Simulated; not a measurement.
# TlGaSe2: how the settings move a single-point run

Question: which choices in the input matter for TlGaSe2? The cell is built on a prototype (ordering on rocksalt) and needn't be the phase found in nature.

Computed with an electronic-structure code (reference: DFT, PBE, plane waves, PAW, unless a step's input says otherwise).

### 1 Starting point

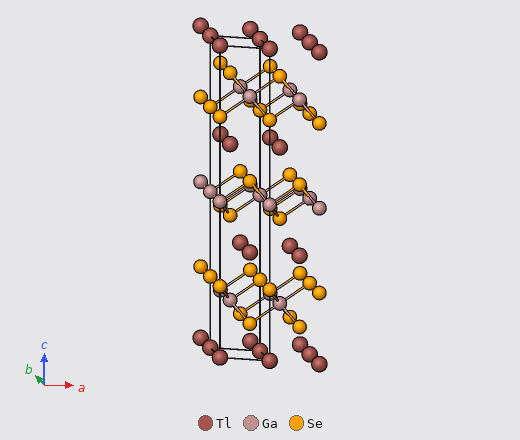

The starting structure, seen slightly off an axis (thallium brown, gallium pink, selenium orange). 2×2×1 cells are drawn. Atoms on the faces are drawn again on the opposite ones. The cell drawn here is the conventional one.

Structure file:

```xyz
4
Lattice="1.9147 1.1055 7.6965 -1.9147 1.1055 7.6965 0.0000 -2.2109 7.6965" Properties=species:S:1:pos:R:3 pbc="T T T"
Tl    1.9147    1.1055    7.6965
Ga    0.0000    0.0000   11.5447
Se    0.0000    0.0000    5.2683
Se    0.0000    0.0000   17.8211
```

### 2 Reference

Contents of input.yaml:

```yaml
crystal:
  lattice:
    - [1.9147089251, 1.1054577134, 7.6964507798]
    - [-1.9147089251, 1.1054577134, 7.6964507798]
    - [0.0, -2.2109154267, 7.6964507798]
  atoms:
    - { symbol: Tl, position: [1.0, 0.0, 0.0] }
    - { symbol: Ga, position: [0.5, 0.5, 0.5] }
    - { symbol: Se, position: [0.2281699501, 0.2281699501, 0.2281699501] }
    - { symbol: Se, position: [0.7718300499, 0.7718300499, 0.7718300499] }
kpoints:
  mp_grid: { grid: [6, 6, 6] }
hamiltonian:
  xc: pbe
scf:
  occupations: { method: fermi_dirac, width: 0.02 }
  n_extra_bands: 5
output:
  forces: true
  stress: true
  eigenvalues: true
  write_density: true
  write_potential: true
  elf: true
  volumetric_format: npy
```

Run with:

```bash
dft run input.yaml --threads 4 --pin off --max-ram 3686MiB --backend cpu --events-out ev --progress --plain --runs-dir out
```

The log of the run, cut to the lines that bear on the results:

```text
Warning: RAYON_NUM_THREADS=4 ignored (pool sized by the plan → 4); use --threads N
[...]
scf.n_extra_bands = 5 over 29 filled bands (N_el = 58.0): the run solves 34 bands
[...]
Pseudopotentials: kind: paw
Pseudopotential: Tl, paw, valence charge 13, recommended cutoff 420 eV (normal), Tl.paw
Pseudopotential: Ga, paw, valence charge 13, recommended cutoff 420 eV (normal), Ga.paw
Pseudopotential: Se, paw, valence charge 16, recommended cutoff 420 eV (normal), Se.paw
Functional definition: PBE
[...]
Crystal: 4 atoms, lattice volume = 97.743 Å³
Basis set: ecut = 420 eV, 1921 PW (Γ), FFT grids on a1−a2, a2, −a2+a3, exchange–correlation on 54×108×54 points (8 copies of the dense FFT grid, shifted against one another)
Bands: 34, of which v1, the nominal top of the filled ones, is band 29 counted from 1 (28 counted from 0)
Symmetry: 12 space group operations
Space group: R-3m (ITA 166), of the structure as read, at distance tolerance 4.6e-5 Å
k-points: 32 of 216
[...]
SCF iter   1: F=—  HF=-26166.995480 eV  |F-HF|=—  |Δ(HF+E_count)|=         —  Δρ=1.22e-3  dr2=1.19e-3  ethr=1.77e-3  ⟨swp⟩=6.4  Hψ=4230  notcnv=0
[...]
SCF iter   6: F=-26166.995394 eV  HF=-26166.995394 eV  |F-HF|=1.69e-8  |Δ(HF+E_count)|=   1.82e-8  Δρ=4.17e-6  dr2=1.49e-8  ethr=1.72e-10  ⟨swp⟩=10.8  Hψ=8100  notcnv=0
[...]
SCF converged after 6 iterations
Free energy (F): -26166.995394 eV
[...]
E sigma→0 (E₀):  -26166.994906 eV
Entropy (-TS):   -0.000976 eV (-0.244 meV/atom)
Fermi energy:    8.832398 eV
[...]
--- Forces (eV/Å), atoms counted from 1 ---
  atom   1  Tl     0.00000000     0.00000000    -0.00000000
  atom   2  Ga     0.00000000     0.00000000     0.00000000
  atom   3  Se     0.00000000     0.00000000     0.15227953
  atom   4  Se     0.00000000    -0.00000000    -0.15227953
[...]
--- Stress (GPa, compression-positive) ---
        1.792724       0.000000       0.000000
        0.000000       1.792724      -0.000000
        0.000000      -0.000000       1.232833
  P = ⅓ Tr σ = 1.6061 GPa (16.061 kbar)
--- Band table (eV; the first three rows and the last of 32) ---
[...]
```

It took 4.8 s on 4 threads of Arm Neoverse N1, shared host; peak memory 0.47 GiB.

### 3 Changed: ecutrho_ratio 12

Edit input.yaml of step 2 so:

```diff
@@ -17,2 +17,3 @@
   n_extra_bands: 5
+  max_iter: 82
 output:
@@ -21,5 +22,3 @@
   eigenvalues: true
-  write_density: true
-  write_potential: true
-  elf: true
-  volumetric_format: npy
+basis:
+  ecutrho_ratio: 12
```

Run with:

```bash
dft run input.yaml --threads 4 --pin off --max-ram 3686MiB --backend cpu --events-out ev --progress --plain --runs-dir out
```

The log of the run, cut to the lines that bear on the results:

```text
Warning: RAYON_NUM_THREADS=4 ignored (pool sized by the plan → 4); use --threads N
[...]
scf.n_extra_bands = 5 over 29 filled bands (N_el = 58.0): the run solves 34 bands
[...]
[... 5 set-up lines as earlier in the session ...]
[...]
Crystal: 4 atoms, lattice volume = 97.743 Å³
Basis set: ecut = 420 eV, 1921 PW (Γ), FFT grids on a1−a3, a2−a3, a3, exchange–correlation on 90×90×192 points (8 copies of the dense FFT grid, shifted against one another)
Bands: 34, of which v1, the nominal top of the filled ones, is band 29 counted from 1 (28 counted from 0)
[... 1 set-up line as earlier in the session ...]
[...]
k-points: 32 of 216
[...]
SCF iter   1: F=—  HF=-26166.995581 eV  |F-HF|=—  |Δ(HF+E_count)|=         —  Δρ=1.22e-3  dr2=1.18e-3  ethr=1.77e-3  ⟨swp⟩=6.4  Hψ=4243  notcnv=0
[...]
SCF iter   6: F=-26166.995365 eV  HF=-26166.995365 eV  |F-HF|=1.46e-8  |Δ(HF+E_count)|=  4.29e-10  Δρ=4.04e-6  dr2=1.67e-8  ethr=1.72e-10  ⟨swp⟩=6.9  Hψ=4827  notcnv=0
[...]
SCF converged after 6 iterations
Free energy (F): -26166.995365 eV
[...]
E sigma→0 (E₀):  -26166.994877 eV
Entropy (-TS):   -0.000976 eV (-0.244 meV/atom)
Fermi energy:    8.832400 eV
[...]
--- Forces (eV/Å), atoms counted from 1 ---
  atom   1  Tl     0.00000000     0.00000000    -0.00000000
  atom   2  Ga     0.00000000     0.00000000     0.00000000
  atom   3  Se     0.00000000     0.00000000     0.15227459
  atom   4  Se     0.00000000    -0.00000000    -0.15227459
[...]
--- Stress (GPa, compression-positive) ---
        1.792726       0.000000       0.000000
        0.000000       1.792726      -0.000000
        0.000000      -0.000000       1.232820
  P = ⅓ Tr σ = 1.6061 GPa (16.061 kbar)
--- Band table (eV; the first three rows and the last of 32) ---
[...]
```

Run time: 4.1 s. Hardware: 4 threads of Arm Neoverse N1, shared host; peak memory 0.63 GiB.

Changing the numerical grids hardly moves the energy: 0.0 meV/atom.

### 4 Variant: accuracy high

Edit input.yaml of step 2 so:

```diff
@@ -21,5 +21,2 @@
   eigenvalues: true
-  write_density: true
-  write_potential: true
-  elf: true
-  volumetric_format: npy
+accuracy: high
```

Run with:

```bash
dft run input.yaml --threads 4 --pin off --max-ram 3686MiB --backend cpu --events-out ev --progress --plain --runs-dir out
```

The log of the run, cut to the lines that bear on the results:

```text
Warning: RAYON_NUM_THREADS=4 ignored (pool sized by the plan → 4); use --threads N
[...]
scf.n_extra_bands = 5 over 29 filled bands (N_el = 58.0): the run solves 34 bands
[...]
[... 5 set-up lines as earlier in the session ...]
[...]
Crystal: 4 atoms, lattice volume = 97.743 Å³
Basis set: ecut = 420 eV, 1921 PW (Γ), FFT grids on a1−a3, a2−a3, a3, exchange–correlation on 60×60×128 points (8 copies of the dense FFT grid, shifted against one another)
Bands: 34, of which v1, the nominal top of the filled ones, is band 29 counted from 1 (28 counted from 0)
[... 1 set-up line as earlier in the session ...]
[...]
k-points: 32 of 216
[...]
SCF iter   1: F=—  HF=-26166.995598 eV  |F-HF|=—  |Δ(HF+E_count)|=         —  Δρ=1.22e-3  dr2=1.18e-3  ethr=1.77e-3  ⟨swp⟩=6.4  Hψ=4243  notcnv=0
[...]
SCF iter   9: F=-26166.995394 eV  HF=-26166.995394 eV  |F-HF|=7.28e-12  |Δ(HF+E_count)|=  1.20e-10  Δρ=5.27e-8  dr2=1.81e-12  ethr=1.00e-12  ⟨swp⟩=4.0  Hψ=3914  notcnv=0
[...]
SCF converged after 9 iterations
Free energy (F): -26166.995394 eV
[...]
E sigma→0 (E₀):  -26166.994906 eV
Entropy (-TS):   -0.000976 eV (-0.244 meV/atom)
Fermi energy:    8.832408 eV
[...]
--- Forces (eV/Å), atoms counted from 1 ---
  atom   1  Tl     0.00000000     0.00000000     0.00000000
  atom   2  Ga     0.00000000     0.00000000    -0.00000000
  atom   3  Se     0.00000000     0.00000000     0.15233076
  atom   4  Se     0.00000000    -0.00000000    -0.15233076
[...]
--- Stress (GPa, compression-positive) ---
        1.792739       0.000000       0.000000
        0.000000       1.792739      -0.000000
        0.000000      -0.000000       1.232941
  P = ⅓ Tr σ = 1.6061 GPa (16.061 kbar)
--- Band table (eV; the first three rows and the last of 32) ---
[...]
```

It took 4.1 s on 4 threads of Arm Neoverse N1, shared host; peak memory 0.48 GiB.

The changed input (accuracy level) leaves the energy the same to the digits printed.

### 5 Changed: preconditioner none

Edit input.yaml of step 2 so:

```diff
@@ -17,2 +17,3 @@
   n_extra_bands: 5
+  mixing: { preconditioner: none }
 output:
@@ -21,5 +22 @@
   eigenvalues: true
-  write_density: true
-  write_potential: true
-  elf: true
-  volumetric_format: npy
```

Run with:

```bash
dft run input.yaml --threads 4 --pin off --max-ram 3686MiB --backend cpu --events-out ev --progress --plain --runs-dir out
```

The log of the run, cut to the lines that bear on the results:

```text
Warning: RAYON_NUM_THREADS=4 ignored (pool sized by the plan → 4); use --threads N
[...]
scf.n_extra_bands = 5 over 29 filled bands (N_el = 58.0): the run solves 34 bands
[...]
[... 5 set-up lines as earlier in the session ...]
[...]
Crystal: 4 atoms, lattice volume = 97.743 Å³
Basis set: ecut = 420 eV, 1921 PW (Γ), FFT grids on a1−a3, a2−a3, a3, exchange–correlation on 54×54×108 points (8 copies of the dense FFT grid, shifted against one another)
Bands: 34, of which v1, the nominal top of the filled ones, is band 29 counted from 1 (28 counted from 0)
[... 1 set-up line as earlier in the session ...]
[...]
k-points: 32 of 216
[...]
SCF iter   1: F=—  HF=-26166.995617 eV  |F-HF|=—  |Δ(HF+E_count)|=         —  Δρ=1.22e-3  dr2=1.18e-3  ethr=1.77e-3  ⟨swp⟩=6.4  Hψ=4247  notcnv=0
[...]
SCF iter   7: F=-26166.995394 eV  HF=-26166.995394 eV  |F-HF|=8.45e-9  |Δ(HF+E_count)|=   2.40e-7  Δρ=3.51e-6  dr2=1.00e-8  ethr=1.72e-10  ⟨swp⟩=6.9  Hψ=4774  notcnv=0
[...]
SCF converged after 7 iterations
Free energy (F): -26166.995394 eV
[...]
E sigma→0 (E₀):  -26166.994906 eV
Entropy (-TS):   -0.000976 eV (-0.244 meV/atom)
Fermi energy:    8.832419 eV
[...]
--- Forces (eV/Å), atoms counted from 1 ---
  atom   1  Tl     0.00000000    -0.00000000    -0.00000000
  atom   2  Ga     0.00000000    -0.00000000     0.00000000
  atom   3  Se     0.00000000     0.00000000     0.15231170
  atom   4  Se     0.00000000    -0.00000000    -0.15231170
[...]
--- Stress (GPa, compression-positive) ---
        1.792767       0.000000       0.000000
        0.000000       1.792767      -0.000000
        0.000000      -0.000000       1.232862
  P = ⅓ Tr σ = 1.6061 GPa (16.061 kbar)
--- Band table (eV; the first three rows and the last of 32) ---
[...]
```

It took 3.3 s on 4 threads of Arm Neoverse N1, shared host; peak memory 0.46 GiB.

The changed mixing doesn't alter the result here (within 0.5 meV/atom).

### 6 Variant: occupations.method cold, occupations.width 0.5

Edit input.yaml of step 2 so:

```diff
@@ -15,3 +15,3 @@
 scf:
-  occupations: { method: fermi_dirac, width: 0.02 }
+  occupations: { method: cold, width: 0.5 }
   n_extra_bands: 5
@@ -21,5 +21 @@
   eigenvalues: true
-  write_density: true
-  write_potential: true
-  elf: true
-  volumetric_format: npy
```

Run with:

```bash
dft run input.yaml --threads 4 --pin off --max-ram 3686MiB --backend cpu --events-out ev --progress --plain --runs-dir out
```

The log of the run, cut to the lines that bear on the results:

```text
Warning: RAYON_NUM_THREADS=4 ignored (pool sized by the plan → 4); use --threads N
[...]
scf.n_extra_bands = 5 over 29 filled bands (N_el = 58.0): the run solves 34 bands
[...]
[... 5 set-up lines as earlier in the session ...]
[...]
Crystal: 4 atoms, lattice volume = 97.743 Å³
Basis set: ecut = 420 eV, 1921 PW (Γ), FFT grids on a1−a3, a2−a3, a3, exchange–correlation on 54×54×108 points (8 copies of the dense FFT grid, shifted against one another)
Bands: 34, of which v1, the nominal top of the filled ones, is band 29 counted from 1 (28 counted from 0)
[... 1 set-up line as earlier in the session ...]
[...]
SCF converged after 6 iterations
Stability not checked: this state was not tested for a lower state beside it, because cold or Methfessel-Paxton smearing, or corrected tetrahedra, fill the levels in a way that the test cannot read (fill_not_monotonic; see scf.lower_state_search)
Free energy (F): -26166.946354 eV
[...]
E sigma→0 (E₀):  -26166.988609 eV
Entropy (-TS):   0.126766 eV (31.692 meV/atom)
Fermi energy:    8.708047 eV
[...]
--- Forces (eV/Å), atoms counted from 1 ---
  atom   1  Tl     0.00000000    -0.00000000    -0.00000000
  atom   2  Ga     0.00000000    -0.00000000     0.00000000
  atom   3  Se     0.00000000     0.00000000     0.15949508
  atom   4  Se     0.00000000    -0.00000000    -0.15949508
[...]
--- Stress (GPa, compression-positive) ---
        1.789988       0.000000       0.000000
        0.000000       1.789988      -0.000000
        0.000000      -0.000000       0.375962
  P = ⅓ Tr σ = 1.3186 GPa (13.186 kbar)
--- Band table (eV; the first three rows and the last of 32) ---
[...]
```

It took 3.4 s on 4 threads of Arm Neoverse N1, shared host; peak memory 0.46 GiB.

Changing the smearing moves the energy by +1.6 meV/atom (σ→0 values).

### 7 Changing settings: ecutwfc 250

Edit input.yaml of step 2 so:

```diff
@@ -21,5 +21,3 @@
   eigenvalues: true
-  write_density: true
-  write_potential: true
-  elf: true
-  volumetric_format: npy
+basis:
+  ecutwfc: 250
```

Run with:

```bash
dft run input.yaml --threads 4 --pin off --max-ram 3686MiB --backend cpu --events-out ev --progress --plain --runs-dir out
```

The log of the run, cut to the lines that bear on the results:

```text
Warning: basis.ecutwfc = 250 eV is below the records' recommended 420 eV, and the density's cutoff is lower with it unless basis.ecutrho_ratio is high enough to keep the records' density cutoff: compare with a run at a higher cutoff
Warning: RAYON_NUM_THREADS=4 ignored (pool sized by the plan → 4); use --threads N
[...]
scf.n_extra_bands = 5 over 29 filled bands (N_el = 58.0): the run solves 34 bands
[...]
[... 5 set-up lines as earlier in the session ...]
[...]
Crystal: 4 atoms, lattice volume = 97.743 Å³
Basis set: ecut = 250 eV, 865 PW (Γ), FFT grids on a1−a3, a2−a3, a3, exchange–correlation on 40×40×90 points (8 copies of the dense FFT grid, shifted against one another)
[...]
[... 2 set-up lines as earlier in the session ...]
k-points: 32 of 216
[...]
SCF iter   1: F=—  HF=-26164.547683 eV  |F-HF|=—  |Δ(HF+E_count)|=         —  Δρ=1.10e-2  dr2=5.80e-2  ethr=1.77e-3  ⟨swp⟩=5.5  Hψ=3759  notcnv=0
[...]
SCF iter   7: F=-26164.261960 eV  HF=-26164.261960 eV  |F-HF|=1.98e-8  |Δ(HF+E_count)|=   7.81e-7  Δρ=8.71e-6  dr2=7.50e-8  ethr=1.72e-10  ⟨swp⟩=6.3  Hψ=4743  notcnv=0
[...]
SCF converged after 7 iterations
Free energy (F): -26164.261960 eV
[...]
E sigma→0 (E₀):  -26164.261472 eV
Entropy (-TS):   -0.000976 eV (-0.244 meV/atom)
Fermi energy:    8.799167 eV
[...]
--- Forces (eV/Å), atoms counted from 1 ---
  atom   1  Tl    -0.00000000    -0.00000000     0.00000000
  atom   2  Ga     0.00000000     0.00000000     0.00000000
  atom   3  Se     0.00000000     0.00000000     0.15030752
  atom   4  Se     0.00000000    -0.00000000    -0.15030752
[...]
--- Stress (GPa, compression-positive) ---
        1.733652       0.000000       0.000000
        0.000000       1.733652      -0.000000
        0.000000      -0.000000       1.180275
  P = ⅓ Tr σ = 1.5492 GPa (15.492 kbar)
--- Band table (eV; the first three rows and the last of 32) ---
[...]
```

Run time: 1.8 s. Hardware: 4 threads of Arm Neoverse N1, shared host; peak memory 0.39 GiB.

Changing the cutoff moves the energy by +683.4 meV/atom. The lower cutoff gives the higher energy: the smaller basis describes the state less well. The log warns that the cutoff is under what these potentials recommend, so the shift is basis error.

### 8 Changing settings: occupations.width 0.001

Edit input.yaml of step 2 so:

```diff
@@ -15,3 +15,3 @@
 scf:
-  occupations: { method: fermi_dirac, width: 0.02 }
+  occupations: { method: fermi_dirac, width: 0.001 }
   n_extra_bands: 5
@@ -21,5 +21 @@
   eigenvalues: true
-  write_density: true
-  write_potential: true
-  elf: true
-  volumetric_format: npy
```

Run with:

```bash
dft run input.yaml --threads 4 --pin off --max-ram 3686MiB --backend cpu --events-out ev --progress --plain --runs-dir out
```

The log of the run, cut to the lines that bear on the results:

```text
Warning: RAYON_NUM_THREADS=4 ignored (pool sized by the plan → 4); use --threads N
[...]
scf.n_extra_bands = 5 over 29 filled bands (N_el = 58.0): the run solves 34 bands
[...]
[... 5 set-up lines as earlier in the session ...]
[...]
Crystal: 4 atoms, lattice volume = 97.743 Å³
Basis set: ecut = 420 eV, 1921 PW (Γ), FFT grids on a1−a3, a2−a3, a3, exchange–correlation on 54×54×108 points (8 copies of the dense FFT grid, shifted against one another)
Bands: 34, of which v1, the nominal top of the filled ones, is band 29 counted from 1 (28 counted from 0)
[... 1 set-up line as earlier in the session ...]
[...]
k-points: 32 of 216
[...]
SCF iter   1: F=—  HF=-26166.994665 eV  |F-HF|=—  |Δ(HF+E_count)|=         —  Δρ=1.21e-3  dr2=1.17e-3  ethr=1.77e-3  ⟨swp⟩=6.5  Hψ=4237  notcnv=0
[...]
SCF iter  10: F=-26166.994561 eV  HF=-26166.994561 eV  |F-HF|=1.68e-8  |Δ(HF+E_count)|=   3.87e-8  Δρ=5.06e-6  dr2=3.28e-8  ethr=1.72e-10  ⟨swp⟩=7.0  Hψ=4585  notcnv=0
[...]
SCF converged after 10 iterations
Free energy (F): -26166.994561 eV
[...]
E sigma→0 (E₀):  -26166.994544 eV
Entropy (-TS):   -0.000035 eV (-0.009 meV/atom)
Fermi energy:    8.808420 eV
[...]
--- Forces (eV/Å), atoms counted from 1 ---
  atom   1  Tl     0.00000000    -0.00000000     0.00000000
  atom   2  Ga     0.00000000     0.00000000    -0.00000000
  atom   3  Se    -0.00000000     0.00000000     0.15406159
  atom   4  Se    -0.00000000    -0.00000000    -0.15406159
[...]
--- Stress (GPa, compression-positive) ---
        1.791057       0.000000       0.000000
        0.000000       1.791057      -0.000000
        0.000000      -0.000000       1.236008
  P = ⅓ Tr σ = 1.6060 GPa (16.060 kbar)
--- Band table (eV; the first three rows and the last of 32) ---
[...]
```

Run time: 4 s. Hardware: 4 threads of Arm Neoverse N1, shared host; peak memory 0.46 GiB.

Changing the smearing leaves the energy as it was (+0.1 meV/atom).

### 9 Comparison

```
                                              run     ending        energy change  pressure (GPa)  gap (eV)  force (eV/Å)  cycles   time
                                        reference  converged                    0             1.6      0.00          0.15       6  4.8 s
                              1: ecutrho_ratio 12  converged         0.0 meV/atom             1.6      0.00          0.15       6  4.1 s
                                 2: accuracy high  converged         0.0 meV/atom             1.6      0.00          0.15       9  4.1 s
                           3: preconditioner none  converged         0.0 meV/atom             1.6      0.00          0.15       7  3.3 s
4: occupations.method cold, occupations.width 0.5  converged  +1.6 meV/atom (σ→0)             1.3      0.00          0.16       6  3.4 s
                                   5: ecutwfc 250  converged      +683.4 meV/atom             1.5      0.00          0.15       7  1.8 s
                       6: occupations.width 0.001  converged  +0.1 meV/atom (σ→0)             1.6      0.00          0.15      10    4 s
```

Times don't compare one to one where runs were asked for different outputs or read a saved state (see the inputs); cycles may leave out searches for a lower state.

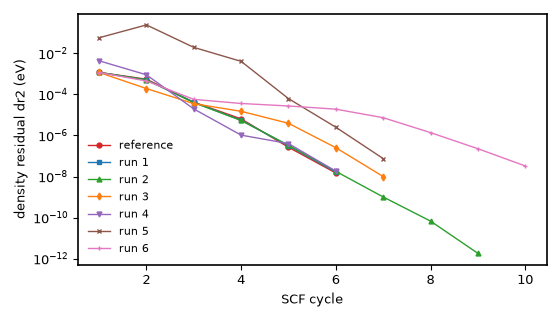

Residual by cycle in the longest SCF loop of each run; runs are numbered as in the table.

Run 5 ran under the cutoff that the potentials recommend, as the log warns, so basis error is mixed into its values, and swamps them where the cutoff is far short. Of the variants the dearest is «ecutrho_ratio 12» (4.1 s), the cheapest «ecutwfc 250» (1.8 s), on a shared host.
